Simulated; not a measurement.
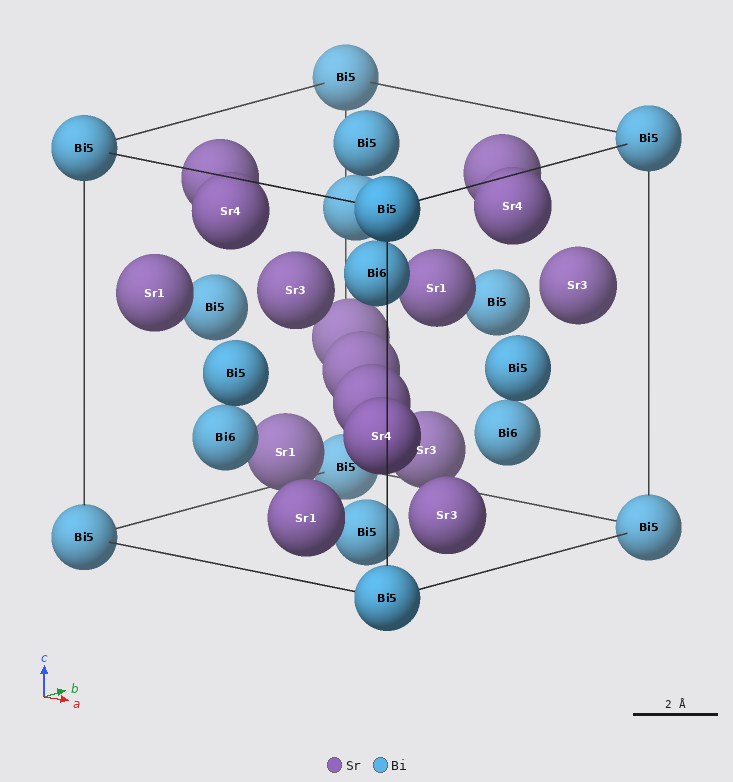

The structure (spheres-only view of the cell 4 times as large as that of the calculation, set on its symmetry axes, seen at an oblique angle; atoms are numbered from 1 in the order of the input).

# Run report: Sr2Bi, single-point calculation

- system: Sr2Bi (6 atoms in the cell)
- method: DFT PBE, scalar-relativistic, plane waves, PAW, no spin polarisation

The structure was made by swapping elements on the sites of another compound; it need not be a known phase. It belongs to a series of runs on one base structure; here: cubic Laves (C15) type (Fd-3m, No. 227). Figures and captions count atoms from 1; the log counts them from 0 in places.

## Input
```yaml
crystal:
  lattice:
    - [0.0, 4.8136461454, 4.8136461454]
    - [4.8136461454, 0.0, 4.8136461454]
    - [4.8136461454, 4.8136461454, 0.0]
  atoms:
    - { symbol: Sr, position: [0.625, 0.625, 0.625] }
    - { symbol: Sr, position: [0.125, 0.625, 0.625] }
    - { symbol: Sr, position: [0.625, 0.625, 0.125] }
    - { symbol: Sr, position: [0.625, 0.125, 0.625] }
    - { symbol: Bi, position: [0.0, 0.0, 0.0] }
    - { symbol: Bi, position: [0.25, 0.25, 0.25] }
basis:
  ecutwfc: 420
kpoints:
  mp_grid: { grid: [4, 4, 4] }
hamiltonian:
  xc: pbe
scf:
  occupations: { method: gaussian, width: 0.1 }
  lower_state_search: "off"
output:
  forces: true
  stress: true
  eigenvalues: true
```

Machine: 1 thread of Intel Xeon (Granite Rapids), 176 GiB of memory available, shared host.

Command:
```bash
dft run input.yaml --threads 1 --pin off --max-ram 2560MiB --backend cpu --events-out ev --progress --plain --runs-dir out
```

## What the program printed
```
Engine: dft, x86_64-unknown-linux-gnu
Pseudopotentials: kind: paw
Pseudopotential: Sr, paw, valence charge 10, recommended cutoff 420 eV (normal), Sr.paw
Pseudopotential: Bi, paw, valence charge 15, recommended cutoff 420 eV (normal), Bi.paw
Functional definition: PBE
  parameter kappa = 0.804
  parameter beta = 0.06672455060314922
  exchange = pbe_x(kappa = kappa, mu = beta*pi^2/3)
  correlation = pbe_c(beta = beta)
Crystal: 6 atoms, lattice volume = 223.076 Å³
Basis set: ecut = 420 eV, 4285 PW (Γ), exchange–correlation on 96×96×96 points (8 copies of the dense FFT grid, shifted against one another)
Bands: 42, of which v1, the nominal top of the filled ones, is band 35 counted from 1 (34 counted from 0)
Symmetry: 48 space group operations
Space group: Fd-3m (ITA 227), of the structure as read, at distance tolerance 6.1e-5 Å
k-points: 8 of 64
Non-local potential: Sr, projectors of the file, l = 0: 3, l = 1: 2, l = 2: 2
Non-local potential: Bi, projectors of the file, l = 0: 2, l = 1: 2, l = 2: 2, l = 3: 2
PAW form: soft (Blöchl's): semilocal exchange-correlation on the pseudo side does not see the compensation charge
PAW one-centre angular grid: Sr, 110 points (default); XC on 64 Gauss nodes
PAW one-centre angular grid: Bi, 590 points (default); XC on 64 Gauss nodes
Initial density: superposition of atomic densities (neutral atoms: chi_scale 0, normalization atom), corrected by the library's trained network
Initial wavefunctions: pseudopotential atomic-orbital guess
Functional: x = pbe(κ = 0.804, μ = 0.2195149727645171), c = pbe(β = 0.06672455060314922)
SCF iter   1: F=—  HF=-38970.035928 eV  |F-HF|=—  |Δ(HF+E_count)|=         —  Δρ=1.56e-3  dr2=2.09e-2  ethr=1.77e-3  ⟨swp⟩=11.9  Hψ=1922  notcnv=0
preconditioner: auto → Resta (q_TF=auto, 2.249 Å⁻¹)  ε∞=6.1  [insulator: Δε(μ)=0.190 eV  Ē_g=4.669 eV  σ=0.100 eV  W_gap=0.82  n_scr=50 (ndim 8)  ℏωp=10.5 eV  f_vac=0.000  D(μ)=1.24/eV (n_scr^D=0)  ε∞_Penn≈6.1]
SCF iter   2: F=—  HF=-38970.036464 eV  |F-HF|=—  |Δ(HF+E_count)|=   5.36e-4  Δρ=6.74e-4  dr2=1.44e-3  ethr=2.99e-5  ⟨swp⟩=2.6  Hψ=555  notcnv=0
SCF iter   3: F=—  HF=-38970.037041 eV  |F-HF|=—  |Δ(HF+E_count)|=   5.78e-4  Δρ=3.06e-4  dr2=1.99e-4  ethr=2.05e-6  ⟨swp⟩=2.1  Hψ=413  notcnv=0
SCF iter   4: F=—  HF=-38970.037196 eV  |F-HF|=—  |Δ(HF+E_count)|=   1.55e-4  Δρ=6.17e-5  dr2=9.35e-6  ethr=2.85e-7  ⟨swp⟩=2.0  Hψ=407  notcnv=0
SCF iter   5: F=—  HF=-38970.036999 eV  |F-HF|=—  |Δ(HF+E_count)|=   1.97e-4  Δρ=1.77e-5  dr2=7.46e-7  ethr=1.34e-8  ⟨swp⟩=2.0  Hψ=580  notcnv=0
SCF iter   6: F=-38970.037000 eV  HF=-38970.037000 eV  |F-HF|=5.08e-9  |Δ(HF+E_count)|=   7.12e-7  Δρ=3.28e-6  dr2=2.27e-8  ethr=1.43e-10  ⟨swp⟩=12.2  Hψ=1696  notcnv=0
SCF 1 converged in 6 iterations: F = -38970.037000 eV  dr2 = 2.27e-8
  greatest PAW one-centre occupation: 0.987 electrons in one spin orbital (limit 2), on the Sr atom at site 0 (counted from 0), in its partial waves of l = 0
SCF converged after 6 iterations
Free energy (F): -38970.037000 eV
Harris-Foulkes:  -38970.037000 eV  (|F-HF|=5.08e-9)
Internal energy: -38970.029034 eV  (E = F + TS)
E sigma→0 (E₀):  -38970.033017 eV
Entropy (-TS):   -0.007966 eV (-1.328 meV/atom)
Fermi energy:    8.334810 eV
--- Per-component energies (eV) ---
  E_band       = -641.483665
  E_kinetic    = 1585.299461
  E_local      = -5873.220603  (includes V_loc(G=0)·N_el)
  E_nonlocal   = 1926.331184
  E_hartree    = 1694.750692
  E_xc         = -992.940839
  E_vxc        = -933.408965  (∫ρ·V_xc dr)
  E_paw        = -32106.426364  (= ΣΔE_a)
  E_vpaw       = -735.981726  (= ΣTr[D̂ρ^β])
  E_aug_tail   = -0.000877  (compensation charges beyond the density's cutoff)
  E_ewald      = -5203.821687
  E_smearing   = -0.007966  (= −TS)
  E_closure    = 0.000000  (closes the sum)
  Σ components = -38970.037000   (vs F -38970.037000, Δ=0.00e0)
--- Forces (eV/Å), atoms counted from 1 ---
  atom   1  Sr     0.00000000    -0.00000000    -0.00000000
  atom   2  Sr    -0.00000000     0.00000000     0.00000000
  atom   3  Sr    -0.00000000    -0.00000000     0.00000000
  atom   4  Sr    -0.00000000     0.00000000    -0.00000000
  atom   5  Bi    -0.00000000     0.00000000    -0.00000000
  atom   6  Bi    -0.00000000     0.00000000    -0.00000000
  max |Σ_I F_I| component: 5.55e-17 eV/Å
--- Stress (GPa, compression-positive) ---
        1.304514      -0.000000       0.000000
        0.000000       1.304514       0.000000
       -0.000000       0.000000       1.304514
  P = ⅓ Tr σ = 1.3045 GPa (13.045 kbar)
--- Band table (eV; the first three rows and the last of 8) ---
  k-point 0: bands = ["-27.8999", "-27.7417", "-27.7417", "-27.7417", "-13.6723", "-13.6723", "-13.6660", "-13.6660", "-13.6660", "-13.6629", "-13.6629", "-13.6536", "-13.6536", "-13.6536", "-10.7876", "-10.1802", "-10.1802", "-10.1802", "-9.9873", "-9.9873", "-9.5445", "-9.5445", "-9.5445", "-9.4243", "-9.4243", "-9.4243", "-1.9604", "-1.0220", "5.8797", "6.1748", "6.1748", "6.1748", "7.7609", "7.7609", "7.7609", "8.1926", "8.1926", "8.1926", "8.9666", "9.8672", "9.8672", "11.5822"]
  k-point 1: bands = ["-27.8837", "-27.7587", "-27.7417", "-27.7417", "-13.6713", "-13.6713", "-13.6667", "-13.6667", "-13.6655", "-13.6637", "-13.6637", "-13.6539", "-13.6528", "-13.6528", "-10.6827", "-10.1471", "-10.1346", "-10.1346", "-9.9563", "-9.9563", "-9.6165", "-9.6165", "-9.5977", "-9.5443", "-9.4394", "-9.4394", "-1.8404", "-1.1387", "5.6729", "6.2699", "6.2699", "6.6526", "7.4524", "7.5544", "7.5544", "8.6087", "8.7010", "8.7010", "10.0629", "10.0629", "10.1015", "10.6836"]
  k-point 2: bands = ["-27.8610", "-27.7821", "-27.7418", "-27.7418", "-13.6697", "-13.6697", "-13.6683", "-13.6683", "-13.6646", "-13.6641", "-13.6641", "-13.6546", "-13.6522", "-13.6522", "-10.5615", "-10.0977", "-10.0977", "-9.9536", "-9.9474", "-9.8255", "-9.8255", "-9.7876", "-9.7876", "-9.5442", "-9.4464", "-9.4464", "-1.6747", "-1.2948", "5.2505", "6.3747", "6.3747", "7.4711", "7.4711", "7.4716", "8.2753", "9.0136", "9.0653", "9.0653", "9.1532", "10.4155", "10.4250", "10.4250"]
  k-point 7: bands = ["-27.8217", "-27.8217", "-27.7419", "-27.7419", "-13.6693", "-13.6693", "-13.6677", "-13.6677", "-13.6659", "-13.6659", "-13.6595", "-13.6595", "-13.6513", "-13.6513", "-10.2986", "-10.2986", "-10.0168", "-10.0168", "-9.8520", "-9.8520", "-9.8365", "-9.8365", "-9.6438", "-9.6438", "-9.5314", "-9.5314", "-1.4782", "-1.4782", "5.6085", "5.6085", "6.9398", "6.9398", "7.9062", "7.9062", "8.4787", "8.4787", "9.4482", "9.4482", "10.1265", "10.1265", "10.1299", "10.1299"]
```

## Key numbers

| quantity | value |
| --- | --- |
| outcome | converged |
| space group (tolerance 0.01 Å) | Fd-3m (227) |
| electrons treated | 70 |
| free energy | −38970.0370 eV |
| Fermi energy | 8.335 eV |
| gap on the k-point mesh | none (metallic) |
| pressure | 1.30 GPa |
| largest force (length of the vector) | under 0.001 eV/Å |
| wall time | 4.1 s |
| peak memory | 0.47 GiB |

## Notes

Spin–orbit coupling is left out, which matters for Bi.
